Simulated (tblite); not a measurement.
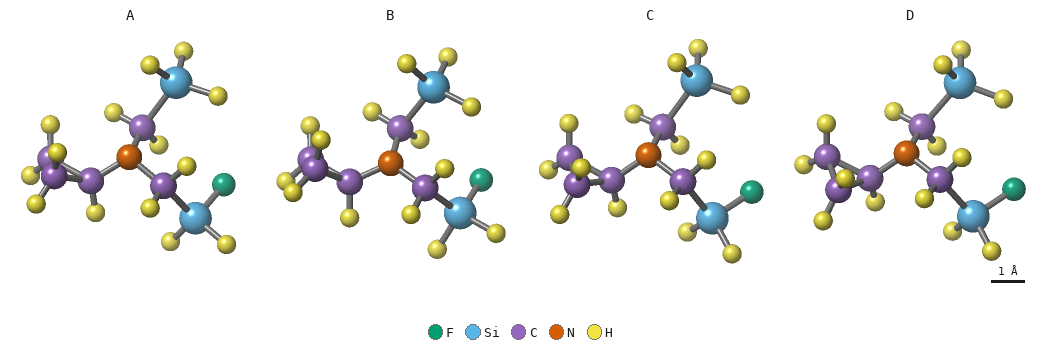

4 geometries from one relaxation of C5H14FNSi2, in shuffled order. The picture is a ball-and-stick view, seen face on.

Theory: GFN2-xTB geometry optimisation, gas phase (tblite 0.8.0). 

Question: Put them in the order of the run, from the start to the converged end.

Answer: B, A, C, D. They are steps 0, 31, 56, 128, at +21.0 kcal/mol, +3.98 kcal/mol, +1.00 kcal/mol relative to the last. Over 128 geometry steps the energy falls by 21.0 kcal/mol. The largest move after the best rigid fit is that of an H atom, 1.23 Å. Largest moves by element: H 1.23 Å, F 1.07 Å, C 0.68 Å, Si 0.46 Å, N 0.37 Å. Near-neighbour distances that change, for instance: C–Si 1.856 → 1.917 Å, C–N 1.392 → 1.452 Å, C–H 1.130 → 1.079 Å, C–Si 1.871 → 1.907 Å. Bond angles that change, for instance: N–C–H 116.4° → 106.9°, F–Si–H 112.4° → 104.0°, C–N–C 120.6° → 112.3°. Among other motions, torsion angles change about C–Si by about 40°, C–Si by about 25°.

Run time: the GFN2-xTB geometry optimisation behind this (23 atoms in its input) needed 2.2 s of wall time on one thread of Arm Neoverse N1, with a peak memory of 0.18 GiB. The host was shared with other jobs, which can slow a run.
